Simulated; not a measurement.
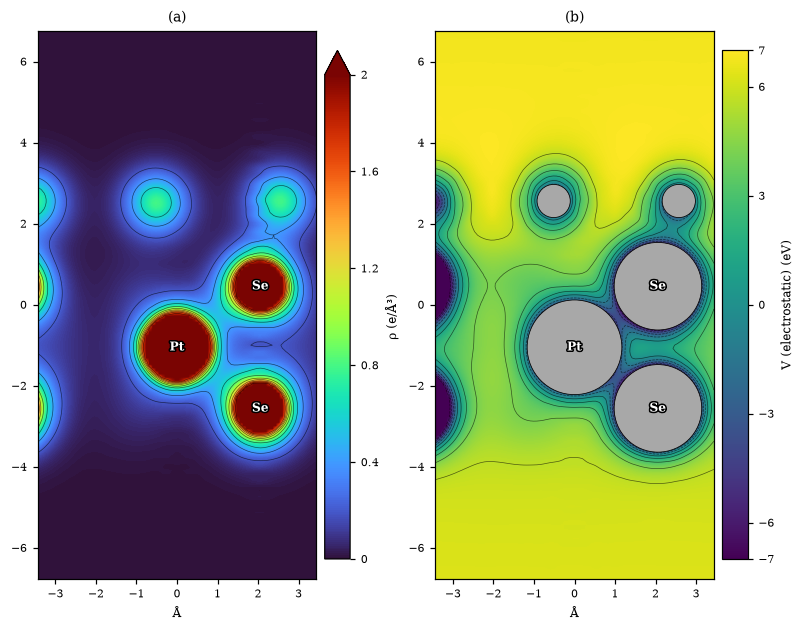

PtSe₂Cl (slab). (a) valence pseudo-density; (b) electrostatic potential energy of an electron on the (110) plane of the calculation cell, a cut from vacuum to vacuum. Grey discs cover the atomic cores in the potential map.

A point of a scan over the structure, not its minimum; not relaxed (largest force 0.8 eV/Å); PAW files of the earlier set (soft_1); the program warned that a starting moment wasn't kept; spin-polarised, but the moments vanished.

Method: DFT PBE+D3(BJ), scalar-relativistic, plane waves, PAW.

Core electrons are frozen (PAW), and the valence fields are smoothed inside the atomic spheres.

**What does the map show?**

- Atoms in the plane: Pt and Se.
- Atoms just off the plane (Cl, 0.9 Å away) can leave unmarked features too.
- Pt–Se (2.55 Å): the density is about 0.52 e/Å³ at the midpoint.
- The density dies away to nearly zero in the vacuum.

**Does the calculation make it a metal, or give it a gap?**

It is gapless in this calculation (a metal or semimetal).

A run of the PBE+D3(BJ) relaxation behind this (4 atoms in its input) took 96 s of wall time on 2 threads of Arm Neoverse V1, with a peak memory of 0.62 GiB. Launch command: `dft run input.yaml --threads 2 --pin off --max-ram 6144MiB --backend cpu --events-out ev --progress --plain --runs-dir out`. The host was shared, and the program was a development build.
